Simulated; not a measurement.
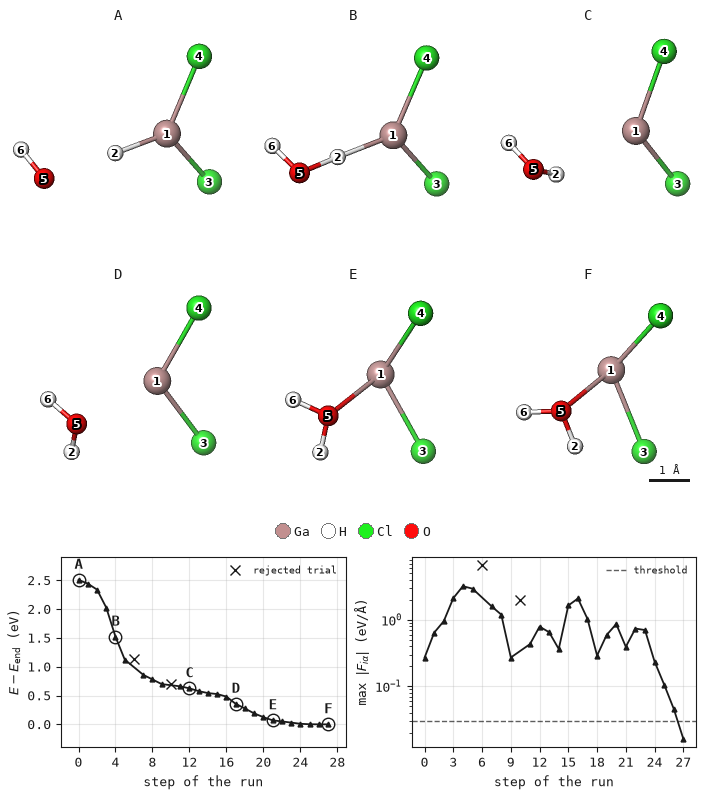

Frames of a relaxation of GaH2OCl2 (multiplicity 2), marked on the history of the run. A ball-and-stick model, seen at a tilt.

The run was meant to prepare an end point of a later path (reaction) calculation, from a guessed geometry; whether the relaxed structure still is that end point isn't judged here.

Method: UKS BLYP/def2-SVP. Set-up: collinear spin; force threshold 0.03 eV/Å; at most 50 steps.

**Describe the path.**

After 25 accepted moves (27 points after the start) the energy has fallen by 2.508 eV. The largest force component goes from 0.27 to 0.016 eV/Å. The line search rejected the trial steps at points 6, 10 of the run, counted from 0. The atom that moves furthest after the best rigid fit is O5 (1.48 Å). By element the largest moves are O 1.48 Å, Cl 1.14 Å, H 0.99 Å, Ga 0.94 Å. Among the contacts that change: Ga1–O5 3.772 → 2.266 Å, H2–O5 2.201 → 0.989 Å, Ga1–H2 1.571 → 2.536 Å, Ga1–Cl3 2.171 → 2.280 Å. New bonds form, among them: Ga1–O5 (3.77 → 2.27 Å), H2–O5 (2.20 → 0.99 Å). Bonds break, among them: Ga1–H2 (1.57 → 2.54 Å). From step 0 to 4: O5 moves most (0.60 Å), energy −0.987 eV. From step 4 to 12: H2 moves most (0.61 Å), energy −0.896 eV. From step 12 to 17: H2 moves most (0.60 Å), energy −0.269 eV. From step 17 to 21: Cl and O atoms move most (0.58 Å), energy −0.287 eV. From step 21 to 27: H2 moves most (0.51 Å), energy −0.069 eV.

| step | E − E(0), eV | largest force component, eV/Å | note |
| --- | --- | --- | --- |
| 0 | 0.0000 | 0.2700 |  |
| 1 | -0.0650 | 0.6404 |  |
| 2 | -0.1688 | 0.9526 |  |
| 3 | -0.4814 | 2.1207 |  |
| 4 | -0.9870 | 3.2077 |  |
| 5 | -1.3835 | 2.9412 |  |
| 6 | -1.3773 | 6.5859 | rejected |
| 7 | -1.6480 | 1.5925 |  |
| 8 | -1.7290 | 1.1969 |  |
| 9 | -1.8099 | 0.2706 |  |
| 10 | -1.8044 | 2.0192 | rejected |
| 11 | -1.8482 | 0.4307 |  |
| 12 | -1.8832 | 0.7902 |  |
| 13 | -1.9318 | 0.6494 |  |
| 14 | -1.9655 | 0.3637 |  |
| 15 | -1.9824 | 1.6424 |  |
| 16 | -2.0268 | 2.0934 |  |
| 17 | -2.1523 | 1.0314 |  |
| 18 | -2.2331 | 0.2896 |  |
| 19 | -2.3185 | 0.5912 |  |
| 20 | -2.3832 | 0.8639 |  |
| 21 | -2.4390 | 0.3922 |  |
| 22 | -2.4575 | 0.7381 |  |
| 23 | -2.4777 | 0.7012 |  |
| 24 | -2.4985 | 0.2351 |  |
| 25 | -2.5064 | 0.1059 |  |
| 26 | -2.5081 | 0.0457 |  |
| 27 | -2.5083 | 0.0162 |  |

Limits of the set-up: the start holds two separate molecules, 2.2 Å apart at their closest, whose relative position is a soft coordinate and is computed without a dispersion correction.

Time and hardware: a run of the BLYP/def2-SVP relaxation behind this (6 atoms in its input) took 48 s (wall time) on 4 threads of Arm Neoverse V2, with a peak memory of 0.21 GiB. The command was `dft run input.yaml --threads 4 --pin off --max-ram 5120MiB --backend cpu --events-out ev --progress --plain --runs-dir out`. The host was shared with other jobs. The program was a development build.
